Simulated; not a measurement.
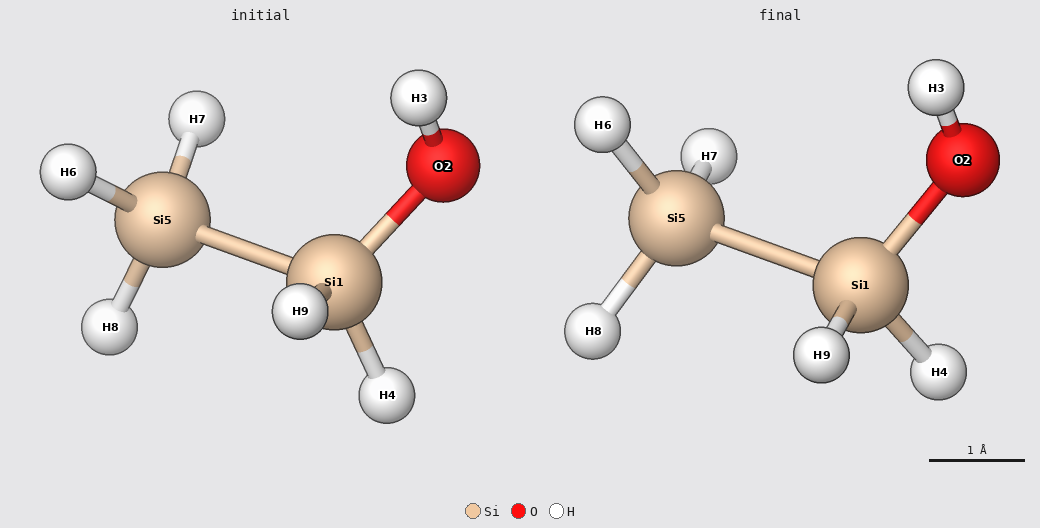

The structure of Si₂H₆O before (left) and after (right) a relaxation, at one scale.

Style: ball-and-stick. Shown from a free direction.

The run prepares the start of a later molecular dynamics calculation, from a guessed geometry.

Level of theory: RKS PBE0-D4/6-31G.

Input file:
```yaml
crystal:
  periodic: [false, false, false]
  atoms:
    - { symbol: Si, position_ang: [0.0, 0.0, 0.0] }
    - { symbol: O, position_ang: [0.0, 0.0, 1.68] }
    - { symbol: H, position_ang: [-0.9095, -0.2814, 2.0171] }
    - { symbol: H, position_ang: [1.3768, 0.0, -0.4862] }
    - { symbol: Si, position_ang: [-1.0456, 1.8115, -0.7393] }
    - { symbol: H, position_ang: [-2.4302, 1.478, -1.0607] }
    - { symbol: H, position_ang: [-1.0215, 2.8436, 0.2931] }
    - { symbol: H, position_ang: [-0.3743, 2.3069, -1.9374] }
    - { symbol: H, position_ang: [-0.6877, -1.1914, -0.4862] }
basis:
  gaussian: { orbitals: "6-31G" }
hamiltonian:
  xc: pbe0
  dispersion: d4
relax:
  f_tol: 0.02
  max_steps: 40
```

Launched with:
```bash
dft run input.yaml --threads 1 --pin off --max-ram 2048MiB --backend cpu --events-out ev --progress --plain --runs-dir out
```

> Describe what moved and what it gained.

The atom that moves furthest after the best rigid fit is H7 (0.58 Å). By element the largest moves are H 0.58 Å, O 0.38 Å, Si 0.08 Å. Among the contacts that change: Si1–Si5 2.218 → 2.358 Å, Si1–O2 1.680 → 1.738 Å, Si1–H9 1.459 → 1.511 Å, O2–H3 1.010 → 0.968 Å. Among the angles between lasting bonds that change: Si1–O2–H3 109.5° → 122.0°, O2–Si1–H4 109.5° → 104.1°, O2–Si1–Si5 109.5° → 112.6°. Among other motions, groups turn about Si1–Si5 by about 40°, Si1–O2 by about 20°. After 11 geometry steps the energy has fallen by 46.6 kJ/mol. Largest force component: 2.4 eV/Å at the start, 0.0029 eV/Å at the end. The forces were under the threshold at step 8 (counted from 0), but the run went on from there.

Limits of the set-up: the basis has no polarisation functions, which atoms past neon need.

Run time: the PBE0-D4/6-31G relaxation behind this (9 atoms in its input) took 22 s on one thread of Arm Neoverse V2, with a peak memory of 0.11 GiB. The host was shared, and the program was a development build.
